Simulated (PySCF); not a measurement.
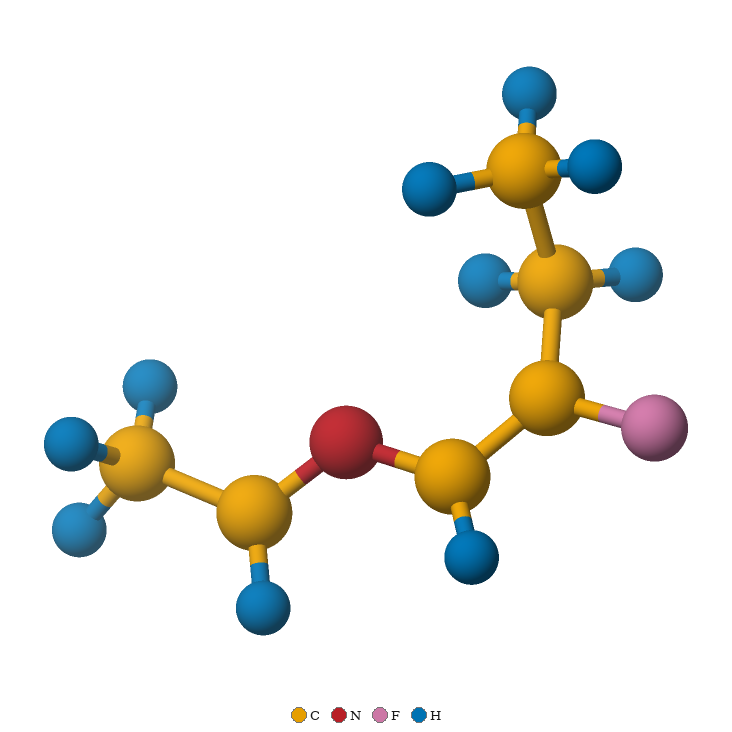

Geometry: a frame of a GFN2-xTB molecular-dynamics simulation, not a minimum. Level of theory: PBE0/pcSseg-1, gas phase (PySCF 2.14.0).

**Estimate the HOMO–LUMO gap.**

5.48 eV.

**Give the dipole moment at this level.**

2.11 D.

**Give the HOMO energy (Kohn–Sham orbital) at this level.**

−6.55 eV.

Timing: the PBE0/pcSseg-1 NMR shielding run behind this (18 atoms in its input) took 25 s of wall time on one thread (processor not recorded).
